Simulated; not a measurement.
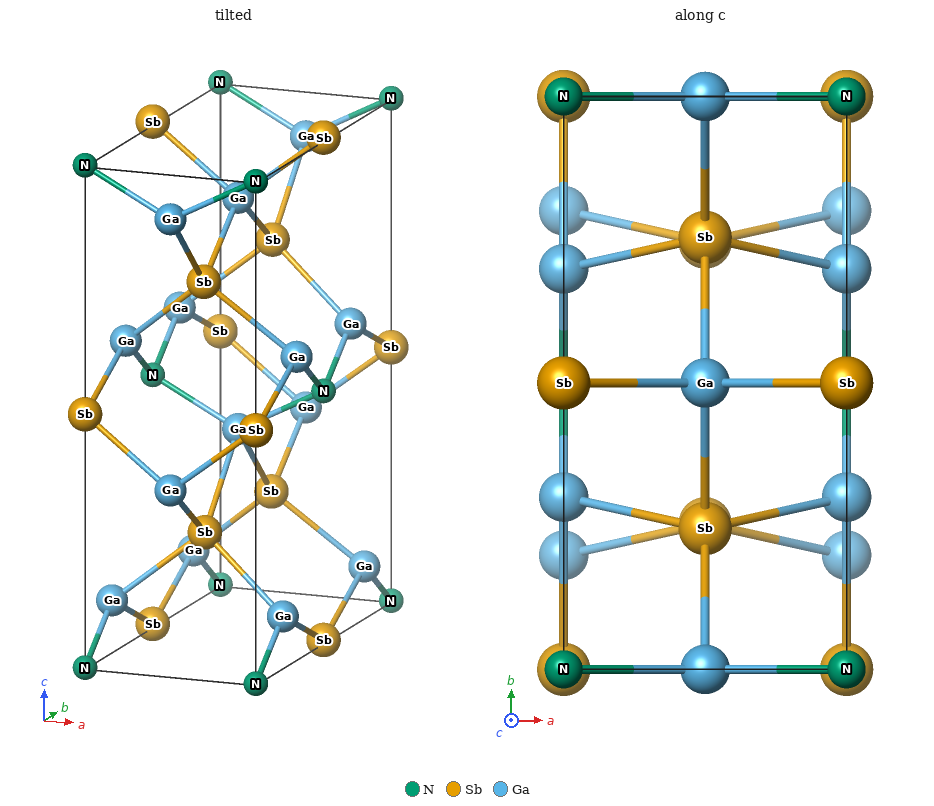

Structure drawing (ball-and-stick), viewed slightly off an axis and along the c axis. The wireframe shows the conventional unit cell.

Ga₄Sb₃N, space group Amm2 (No. 38), a = 4.061 Å, b = 8.223 Å, c = 11.456 Å, α = 90.00°, β = 90.00°, γ = 90.00°. Provenance: a structure type filled with these elements by a generator (whether the compound takes this form wasn't checked). Earlier steps of the study, as a rule a relaxation of our own, may have changed the cell and positions, so they can lie some per cent off the listed ones. It went into a calculation with the program.

This one geometry was computed with an electronic-structure code (DFT, plane waves, PAW) at three levels of theory: r2SCAN, PBE and PBE with spin-orbit coupling. It was relaxed beforehand with r2SCAN.

### Which level gives the highest pressure at this volume, and what does that say about its equilibrium volume?

Highest: PBE (2.3 GPa) and PBE with spin-orbit coupling (2.4 GPa), which points to the largest equilibrium volume. Lowest, with the smallest volume: r2SCAN (0.0 GPa). Levels within 0.5 GPa of each other can't be told apart.

### How does the band gap change with the level of theory?

All levels give a metal, though semilocal functionals underestimate gaps and can close a small one.

### Collect the results in a table.

| level | cutoff (eV) | k-mesh of the run's cell | gap (eV) | pressure (GPa) |
| --- | --- | --- | --- | --- |
| r2SCAN | 500 | 6×4×4 | metal | 0.0 |
| PBE | 420 | 6×4×4 | metal | 2.3 |
| PBE with spin-orbit coupling | 420 | 6×4×4 | metal | 2.4 |

Gaps are taken on the k-mesh, the band path or extra points of each run.

Time and hardware: 3 timed runs behind this (inputs of 8 atoms) took 24 s to 2.1 min of wall time each, on 4 threads of Arm Neoverse V1. Among them: r2SCAN single point, 24 s; PBE band structure, 33 s. Launch command: `dft run input.yaml --threads 4 --pin off --max-ram 6451MiB --backend cpu --events-out ev --progress --plain --runs-dir out`. This isn't a like-for-like benchmark. The hosts were shared, so the times are rough. The program was a development build.
